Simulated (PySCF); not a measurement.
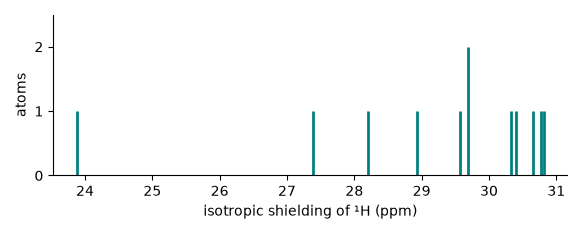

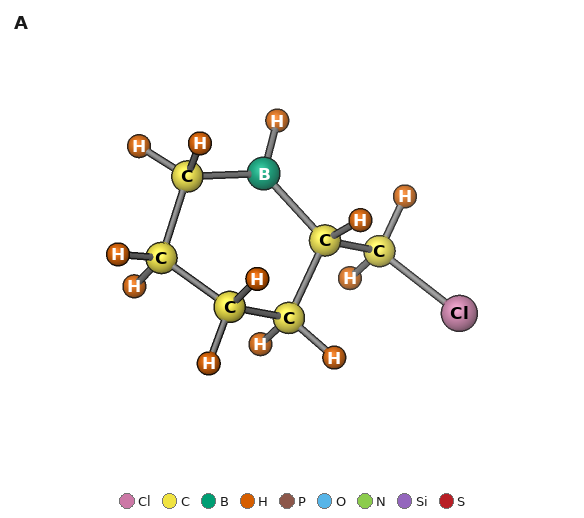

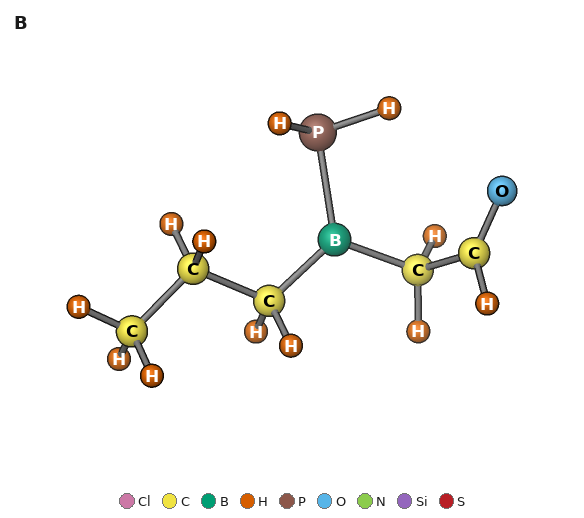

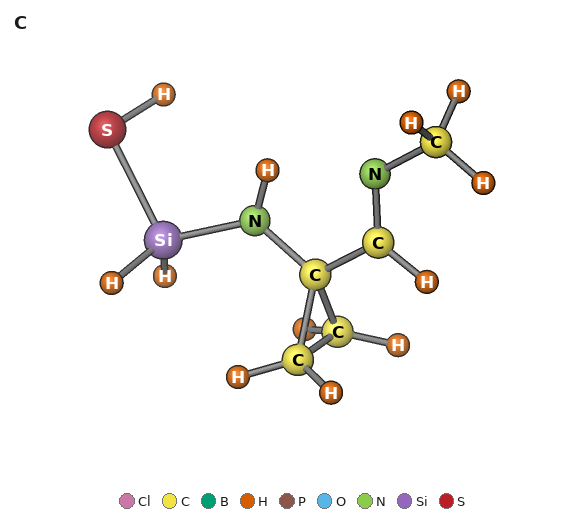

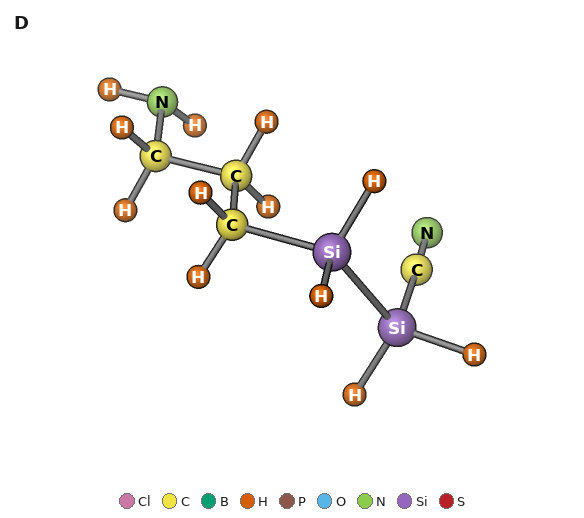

The sticks are computed shieldings of one of the molecules, for one fixed geometry (GFN2-xTB) with near-equal lines merged to their mean. Low shielding means a high chemical shift. Method: GIAO PBE0/pcSseg-1 NMR shielding, non-relativistic, gas phase (PySCF 2.14.0).

### Match the spectrum to a structure.

A, `ClC[C@H]1BCCCC1`. Its 12 H atoms give lines at 23.87, 27.38, 28.20, 28.94, 29.56, 29.69 (2 atoms), 30.33, 30.39, 30.66, 30.77, 30.81 ppm.

The geometry is semi-empirical. Around B, P, Si such bond lengths and angles can be off by a tenth of an ångström or more and by several degrees, and values that hang on the shape move with them.

Timing: 4 timed runs behind this (PBE0/pcSseg-1 NMR shielding; inputs of 20 to 21 atoms) took 62 s to 1.7 min of wall time each, on one thread of Arm Neoverse N1. The hosts were shared with other jobs.
